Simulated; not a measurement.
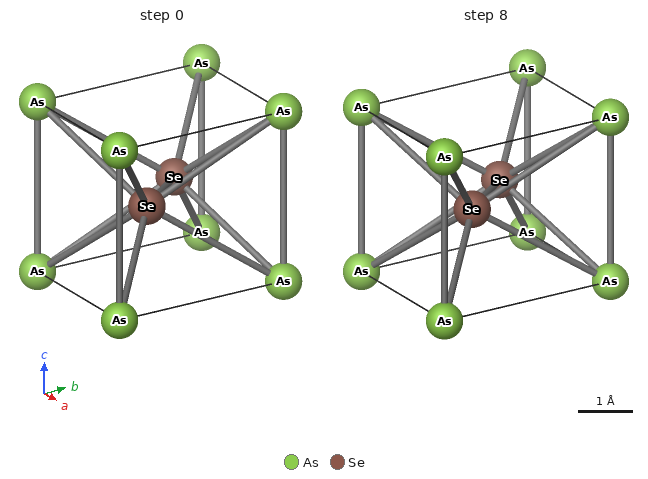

The structure of crystalline AsSe2 (a generated structure, set up in P6/mmm) before (left) and after (right) a relaxation, at one scale.

Style: ball-and-stick. Shown: the cell of the calculation, slightly off an axis.

All numbers below come from DFT PBE, scalar-relativistic, plane waves, PAW. Settings: plane-wave cutoff 420 eV; k-point mesh 12 × 12 × 14; occupations gaussian; smearing width 0.1 eV; no spin polarisation; cell and atoms relaxed; force threshold 0.01 eV/Å; at most 80 steps.

Question: Describe what moved and what it gained.

Answer: No atom moves by more than 0.005 Å relative to the cell. The drawn cell changes as follows: a = b 4.707 → 4.761 Å (+1.1 %), c 3.259 → 3.149 Å (−3.4 %); the volume changes by −1.1 %. Among the contacts that change: As–As 3.259 → 3.149 Å, Se–Se 2.718 → 2.749 Å. The space group stays P6/mmm (No. 191). Over 6 accepted moves (8 points after the start) the energy falls by 4.6 meV per cell of the calculation. All forces vanish by symmetry, so only the cell relaxes. The pressure goes from 0.04 to 0.00 GPa. The line search rejected the trial step at point 6 of the run, counted from 0. The SCF was repeated once at an unchanged geometry on a basis and grid sized afresh for the cell, which shifted the energy by 0.1 meV per cell of the calculation at most.

Run time: the PBE cell relaxation behind this (3 atoms in its input) needed 1.9 min (wall time) on one thread of Arm Neoverse V2, with a peak memory of 0.5 GiB. Command: `dft run input.yaml --threads 1 --pin off --max-ram 2560MiB --backend cpu --events-out ev --progress --plain --runs-dir out`. The host was shared with other jobs. The program was a development build.
